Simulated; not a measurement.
## Electronic structure of C$_{2}$H$_{4}$FNOSi in real space

```xyz
10

N    -0.7947   -1.7189    0.1428
Si   -0.1840   -0.1886    0.5899
F    -0.4138   -0.0735    2.2048
C    -0.3196    1.2608   -0.5292
C     1.0488    1.2133   -0.5213
O     1.5296    0.1931    0.2782
H    -0.7480   -2.5226    0.7718
H    -0.8536   -1.9921   -0.8390
H    -0.9890    1.9471   -1.0562
H     1.8075    1.8301   -1.0387
```

Method: RKS revPBE-D4/def2-SVP.

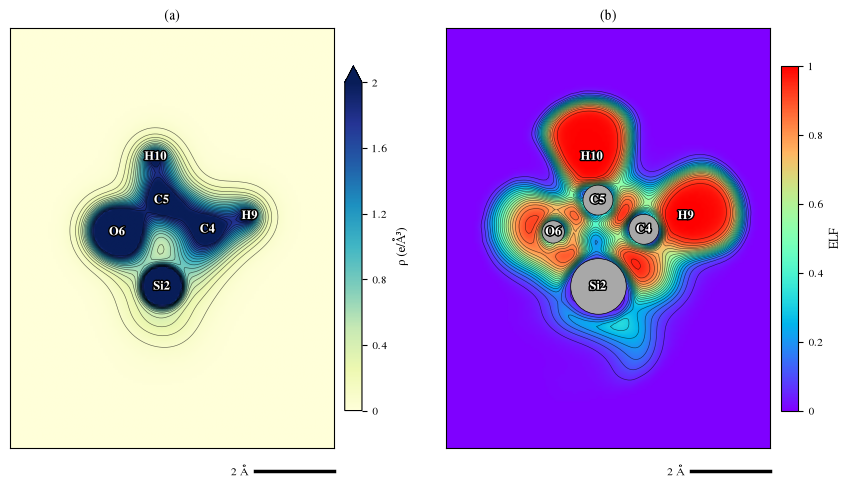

Figure 1. (a) total electron density; (b) electron localisation function on the plane of atoms C4, Si2 and O6. Grey discs cover the atomic cores in the ELF map.

### What does the map show?

The plane passes through Si, C, O and H nuclei.
C–C (1.37 Å): the density is about 2.1 e/Å³ at the midpoint; the ELF peaks at about 0.95 between the atoms (a covalent bond).
C–O (1.38 Å): the density is about 2.2 e/Å³ at the midpoint, with its minimum of 1.9 e/Å³ about 0.5 Å from C; the ELF peaks at about 0.85 between the atoms, as expected for a shared but strongly polarised pair.
Si–O (1.78 Å): the density is about 0.89 e/Å³ at the midpoint; the ELF peaks at about 0.90 between the atoms, as expected for a polar covalent bond.
C–Si (1.84 Å): ρ is about 0.95 e/Å³ halfway; the ELF peaks at about 0.90 between the atoms: a covalent bond.
The ELF also peaks beside O6, away from the bonds: lone-pair regions.

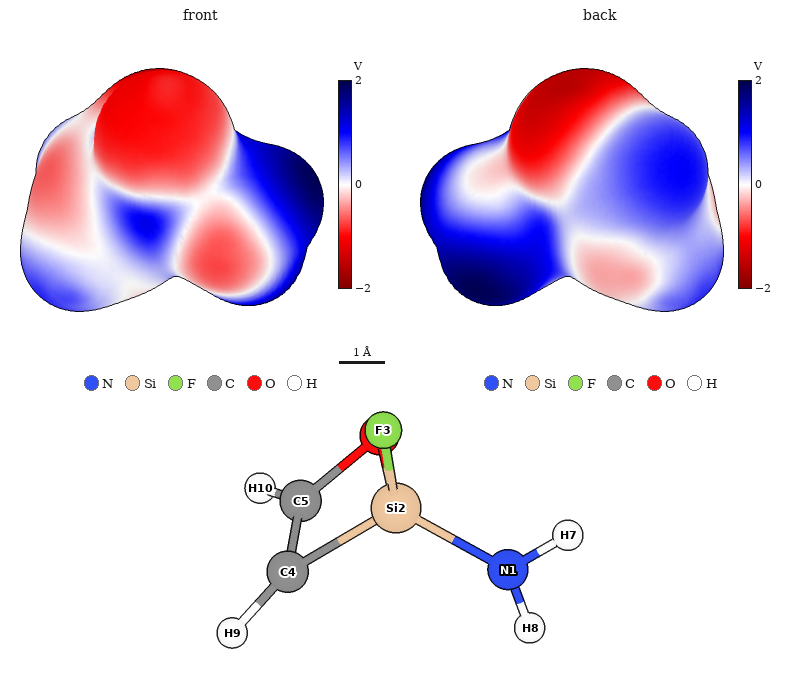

Figure 2. The molecular electrostatic potential painted on the density surface at 0.002 e/bohr³, seen from the front and from behind; the colour scale runs from red (negative) to blue (positive). The bare structure is drawn below in the same view.

### Which sites attract a positive test charge, and which a negative one?

A positive charge is drawn to the negative regions and a negative charge to the positive ones. The most negative region (about −1.5 V, or −35 kcal/mol for a unit charge) lies over O6, the most positive (about +1.9 V, or +44 kcal/mol for a unit charge) over H7 and H8. O6 is a likely acceptor of a hydrogen bond.

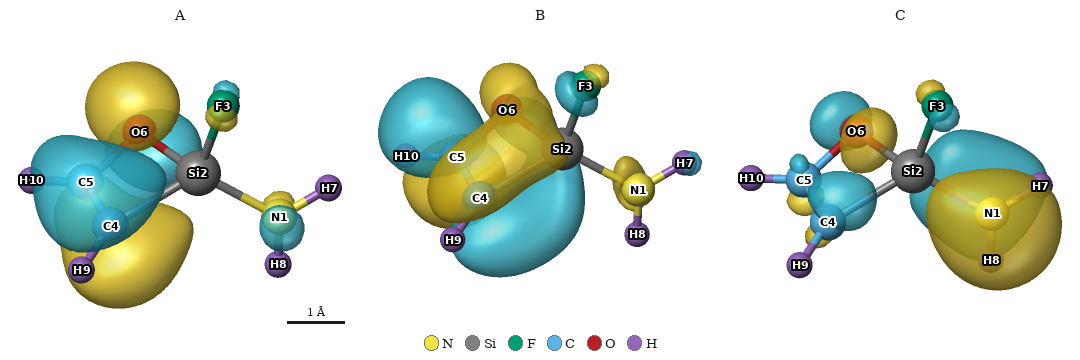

Figure 3. Three frontier orbitals at ±0.1 Å⁻³ᐟ² (yellow and cyan are the two phases), in no order.

### Which picture is the HOMO−1, the HOMO and the LUMO?

C is the HOMO−1 (−6.53 eV). It lies mainly on N1 (about 65 %) and O6 (about 5 %); largely a lone pair of N1. A is the HOMO (−5.41 eV). It lies mainly on C4 (about 35 %), O6 (about 35 %) and C5 (about 15 %). B is the LUMO (−1.12 eV). By Hirshfeld shares it lies mainly on C5 (about 40 %), C4 (about 25 %), Si2 (about 15 %) and O6 (about 10 %).

### What is the HOMO–LUMO gap?

4.29 eV between the orbital energies.

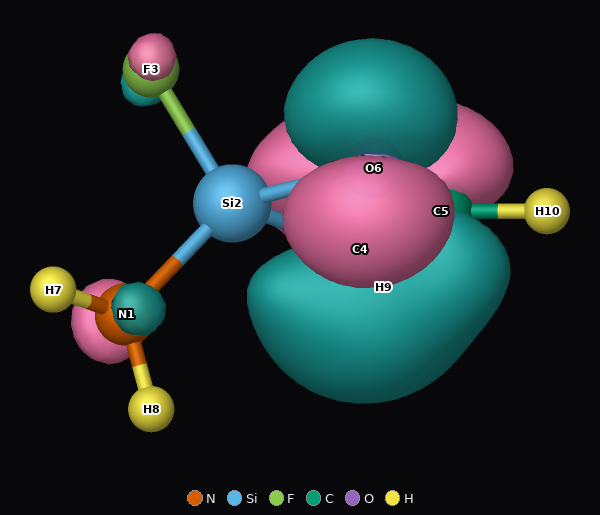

Figure 4. The HOMO at ±0.1 Å⁻³ᐟ² (teal and pink are the two phases), seen at an oblique angle.

### Where does this orbital lie, and at what energy?

Its weight (Hirshfeld) is mainly on C4 (about 35 %), O6 (about 35 %) and C5 (about 15 %). Its energy is −5.41 eV.

The revPBE-D4/def2-SVP relaxation behind this (10 atoms in its input) took 27 s of wall time on 2 threads of Arm Neoverse V1, with a peak memory of 0.18 GiB. Command: `dft run input.yaml --threads 2 --pin off --max-ram 3072MiB --backend cpu --events-out ev --progress --plain --runs-dir out`. The host was shared, so the time is rough. The program was a development build.
